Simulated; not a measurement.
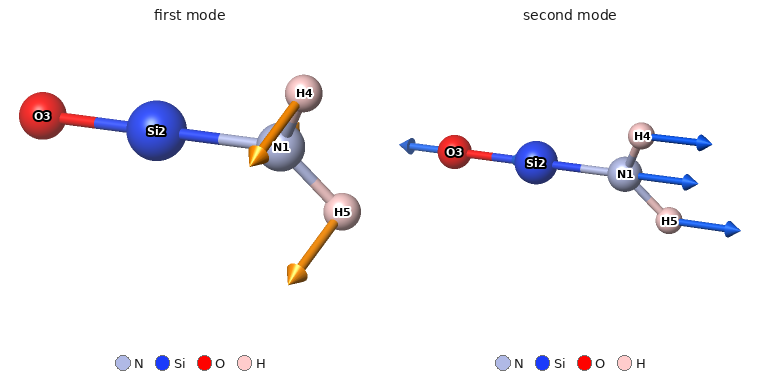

The system is H₂NOSi, SMILES N[Si+]=O, charge +1; the picture shows the reference structure; its two panels give the patterns of the first and the second mode as arrows. Coordinates scanned: (1) normal mode 3 (462 cm⁻¹); (2) normal mode 5 (913 cm⁻¹). Nothing is relaxed (straight displacements along the two mass-weighted modes). The scan uses a 15 × 15 grid; 120 points were computed and 105 follow by symmetry. Points are written as (first, second). Energies are in kJ/mol, from the lowest grid point. The calculation used RKS PBE0-D4/def2-TZVP.

Its coordinates:

```xyz
5

N    -0.4596    0.4618   -0.3189
Si    0.5680   -0.5707    0.3941
O     1.5118   -1.5193    1.0491
H    -1.0240    1.1286    0.2015
H    -0.5963    0.4996   -1.3258
```

Range: normal mode 3 (462 cm⁻¹) from −0.695 to 0.695 amu½·Å; normal mode 5 (913 cm⁻¹) from −0.625 to 0.625 amu½·Å.

### What will the energy surface look like?

The lowest grid point is at (0.000 amu½·Å, 0.000 amu½·Å). It is the only kind of minimum in the scanned range. The highest grid point, (−0.695 amu½·Å, −0.625 amu½·Å), lies 147 kJ/mol above the lowest.

```
normal mode 5 (913 cm⁻¹) ↓, normal mode 3 (462 cm⁻¹) →  −0.695  −0.596  −0.497  −0.397  −0.298  −0.199  −0.099  0.000  0.099  0.199  0.298  0.397  0.497  0.596  0.695
                                                 0.625     105      82      66      56      50      48      47     47     47     48     50     56     66     82    105
                                                 0.536      95      72      56      45      39      37      35     35     35     37     39     45     56     72     95
                                                 0.447      87      63      47      36      30      27      25     25     25     27     30     36     47     63     87
                                                 0.357      79      56      39      28      21      18      17     17     17     18     21     28     39     56     79
                                                 0.268      74      50      33      21      15      11      10     10     10     11     15     21     33     50     74
                                                 0.179      70      45      28      16      10       6       5      4      5      6     10     16     28     45     70
                                                 0.089      67      43      25      14       7       3       2      1      2      3      7     14     25     43     67
                                                 0.000      67      43      25      13       6       2       0      0      0      2      6     13     25     43     67
                                                −0.089      70      45      27      14       7       3       2      1      2      3      7     14     27     45     70
                                                −0.179      75      49      31      19      11       7       5      5      5      7     11     19     31     49     75
                                                −0.268      82      57      38      26      18      14      12     12     12     14     18     26     38     57     82
                                                −0.357      93      67      49      36      28      24      22     22     22     24     28     36     49     67     93
                                                −0.447     107      81      62      49      41      37      35     35     35     37     41     49     62     81    107
                                                −0.536     125      99      80      67      59      54      52     52     52     54     59     67     80     99    125
                                                −0.625     147     121     101      88      80      76      74     73     74     76     80     88    101    121    147
```

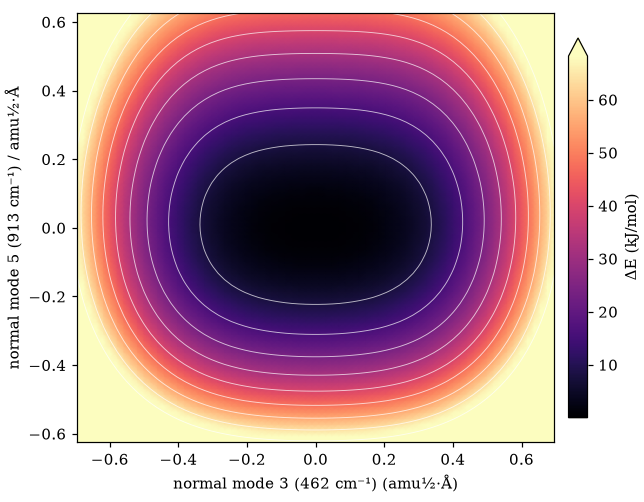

Drawn: a smooth colour map with a few white contour lines, one colour for all values above the top of the scale. Between grid points the surface is interpolated.

Each point was launched as `dft run input.yaml --threads 1 --pin off --max-ram 2560MiB --backend cpu --events-out ev --progress --plain --runs-dir out`. The whole map (120 points run) took 4.9 min on 1 thread of Arm Neoverse V2, on a shared host.
